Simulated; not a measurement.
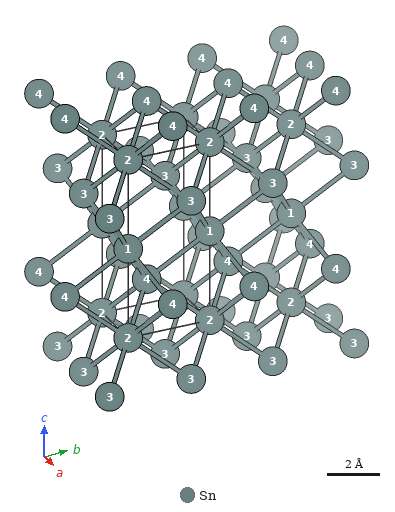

Crystalline Sn (built on the C_186 type) (coarse preliminary run), before the relaxation. A ball-and-stick model of the cell of the calculation, repeated 1 × 2 × 1 with one cell outlined, seen slightly off an axis.

Case: C type (P6_3mc, No. 186).

These are results of an electronic-structure code, DFT PBE, scalar-relativistic, plane waves, PAW, not measurements.

The input:
```yaml
crystal:
  lattice:
    - [4.4024561419, 0.0, 0.0]
    - [-2.2012280709, 3.8126388579, 0.0]
    - [0.0, 0.0, 7.1748579398]
  atoms:
    - { symbol: Sn, position: [0.0, 0.0, 0.5] }
    - { symbol: Sn, position: [0.0, 0.0, 0.0] }
    - { symbol: Sn, position: [0.3333333333, 0.6666666667, 0.75] }
    - { symbol: Sn, position: [0.6666666667, 0.3333333333, 0.25] }
basis:
  ecutwfc: 420
kpoints:
  mp_grid: { grid: [6, 6, 4] }
hamiltonian:
  xc: pbe
scf:
  occupations: { method: gaussian, width: 0.1 }
  lower_state_search: "off"
output:
  forces: true
  stress: true
  eigenvalues: true
relax:
  adjacent_minimum: "off"
  f_tol: 0.04
  max_steps: 70
  cell: { stress_tol: 0.4 }
```

**Where does the relaxation end?**

Over 1 accepted move (2 points after the start) the energy falls by 4.8 meV per cell of the calculation. All forces vanish by symmetry, so only the cell relaxes. Pressure: 0.12 GPa at the start and 0.04 GPa at the end. At 1 point the geometry stayed and the basis and grid were re-selected for the new cell (energy shift of 0.1 meV per cell of the calculation at most each time). The atoms keep their places relative to the cell (all moves are under 0.005 Å). The volume changes by +0.5 %, with a = b 4.402 → 4.439 Å (+0.8 %), c 7.175 → 7.095 Å (−1.1 %). Among the contacts that change: Sn1–Sn3 3.111 → 3.117 Å. The space group stays P6_3/mmc (No. 194).

Final geometry:

```
CELL_PARAMETERS angstrom
4.43898 0.00000 0.00000
-2.21949 3.84427 0.00000
0.00000 0.00000 7.09507
ATOMIC_POSITIONS crystal
Sn 0.00000 0.00000 0.50000
Sn 0.00000 0.00000 0.00000
Sn 0.33333 0.66667 0.75000
Sn 0.66667 0.33333 0.25000
```

After the run, drawn alike:

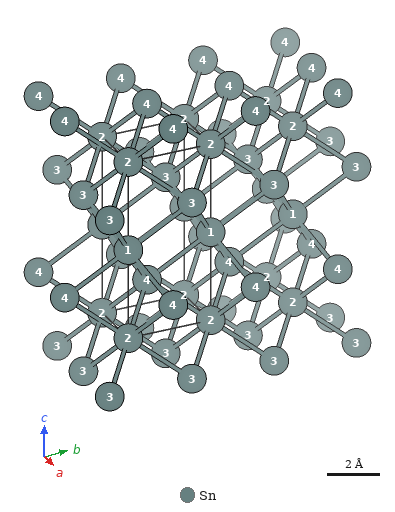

The PBE cell relaxation behind this (4 atoms in its input) took 15 s of wall time on one thread (processor not recorded). The program was a development build.
